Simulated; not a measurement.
# H-GaAs-H chair monolayer: electron bands

H-GaAs-H chair monolayer, with a = 4.044 Å in the plane. The bands below were computed with PBE (a plane-wave cutoff of 420 eV and 12 × 12 × 1 k-points). Zero is the top of the valence band.

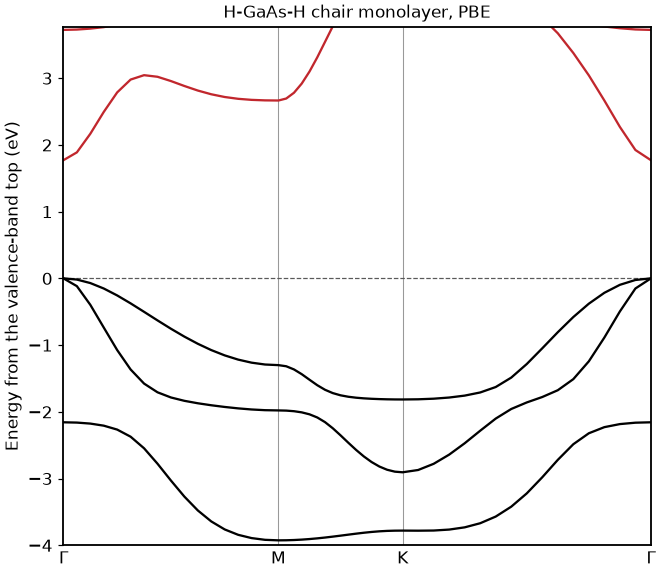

Both band edges lie at Γ on this path. The smallest gap on the path, 1.77 eV, is a vertical one to within 0.01 eV. The uppermost set of filled bands, three in number, spans 3.9 eV on these lines. PBE as a rule gives too small a gap, so the measured one is probably larger. Spin–orbit coupling isn't included.

Run time: 11 s on 2 threads of Arm Neoverse V1, shared host (SCF, bands and DOS, PBE-D3(BJ), GaAsH2, 4 atoms, k-mesh 12×12×1, cutoff 420 eV).
